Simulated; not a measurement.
# TaC/WS₂/ZrN, plane by plane

A film of WS₂ between TaC and ZrN, with empty space beyond the electrodes. The atoms were relaxed with PBE with D3(BJ) dispersion.

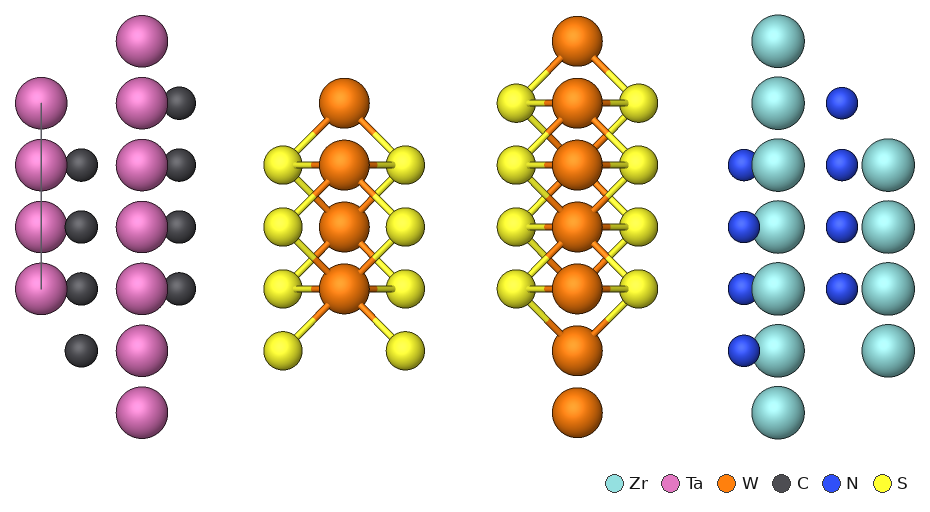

Left to right the picture shows four planes of TaC, six planes that each hold W or S, and four planes of ZrN. From its first to its last plane the WS₂ film measures 9.11 Å. Next to it the electrodes' nearest planes stand 2.65 Å away on the left and 2.70 Å on the right. To share one net in the plane, the materials are stretched (+) or compressed (−) along the interface: TaC by +0.1 % and ZrN by −2.5 %.

| plane | atoms | distance to the next (Å) |
| --- | --- | --- |
| 1 | 1 Ta | 1.03 |
| 2 | 1 C | 1.55 |
| 3 | 1 Ta | 0.96 |
| 4 | 1 C | 2.65 |
| 5 | 1 S | 1.57 |
| 6 | 1 W | 1.56 |
| 7 | 1 S | 2.84 |
| 8 | 1 S | 1.56 |
| 9 | 1 W | 1.57 |
| 10 | 1 S | 2.70 |
| 11 | 1 N | 0.87 |
| 12 | 1 Zr | 1.64 |
| 13 | 1 N | 1.18 |
| 14 | 1 Zr |  |

Cost of the run (relaxation of atoms, PBE+D3(BJ), ZrTaWCS2N, 14 atoms, k-mesh 8×8×1, cutoff 420 eV): 78 s of wall time on 4 threads of Arm Neoverse V1, shared host.
